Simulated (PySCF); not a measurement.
```xyz
24
charge 0, multiplicity 1
Si    0.3902    0.2648    0.3520
C     0.5800   -0.0046    2.1851
C     0.0999    0.8424    3.1025
H     1.1060   -0.9052    2.5296
H    -0.4431    1.7502    2.8145
H     0.2162    0.6686    4.1785
C     2.0686    0.2466   -0.4762
C     3.2239    0.2735    0.1993
H     2.1212    0.2419   -1.5741
H     3.2483    0.2890    1.2953
H     4.1979    0.2853   -0.3035
C    -0.4791    1.8829   -0.0090
C    -1.7728    1.9355   -0.3494
H     0.0836    2.8245    0.0481
H    -2.3765    1.0233   -0.4225
H    -2.2866    2.8792   -0.5668
O    -0.5605   -0.9834   -0.2277
C    -0.6909   -1.3368   -1.5820
C    -1.8450   -2.2989   -1.7430
H    -0.8600   -0.4387   -2.2086
H     0.2443   -1.8055   -1.9443
H    -1.9582   -2.6030   -2.7946
H    -1.6799   -3.1990   -1.1325
H    -2.7851   -1.8331   -1.4107
```

Describe the molecule in this file.

The molecule is C₈H₁₄OSi. As SMILES it reads `C=C[Si](C=C)(C=C)OCC`. It has no ring. Among its groups: alkene, Si–O bond. The point group is C1. Coordination: 1 Si tetrahedral; 6 C trigonal planar; 1 O bent; 2 C tetrahedral.

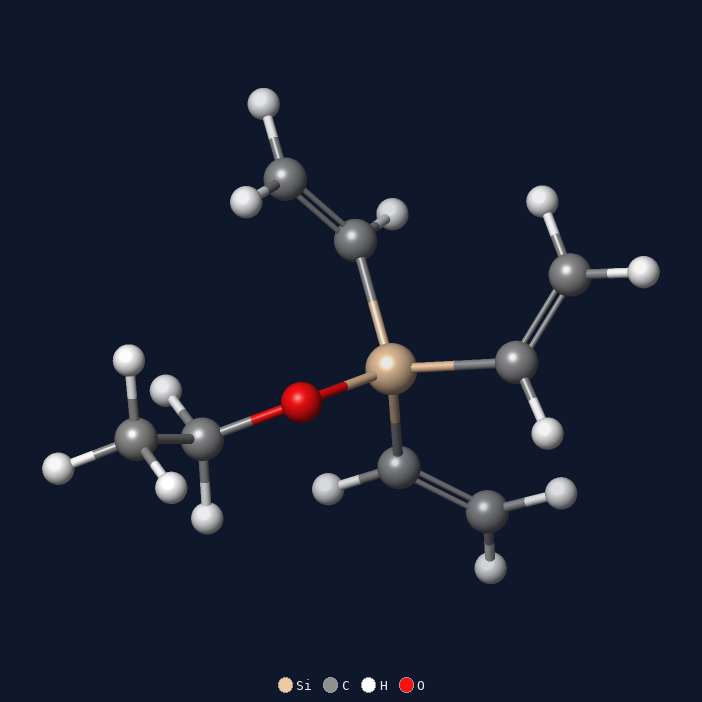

Simulated data, not a measurement (program: PySCF).

Run time: the B3LYP/pcJ-1 indirect spin-spin coupling run behind this (24 atoms in its input) took 2.2 min of wall time on 2 threads of Intel Xeon at 2.8 GHz, with a peak memory of 2.6 GiB. The host was shared with other jobs, which can slow a run.
